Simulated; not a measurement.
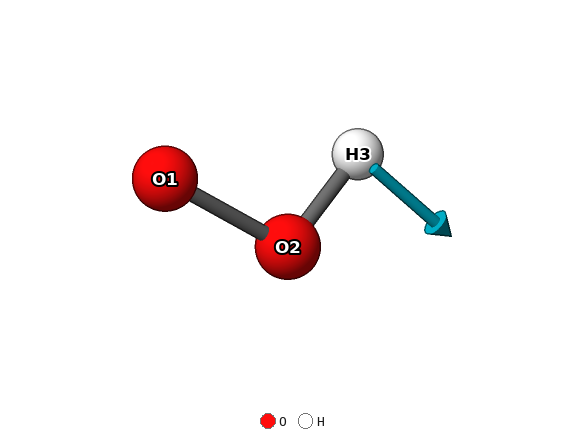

The arrows show one normal mode. State: neutral, doublet. Harmonic vibrations computed with UKS PBE0-D4/def2-TZVP at a stationary point of the same level.

**What kind of motion is it?**

Mostly H–O–O bending.

**Estimate its harmonic wavenumber.**

1458 cm⁻¹; it is mode 2 of 3 counted from the lowest.

A run of the PBE0-D4/def2-TZVP vibrational analysis behind this (3 atoms in its input) took 8.1 s on 2 threads of AMD EPYC 7R13. The host was shared, and the program was a development build.
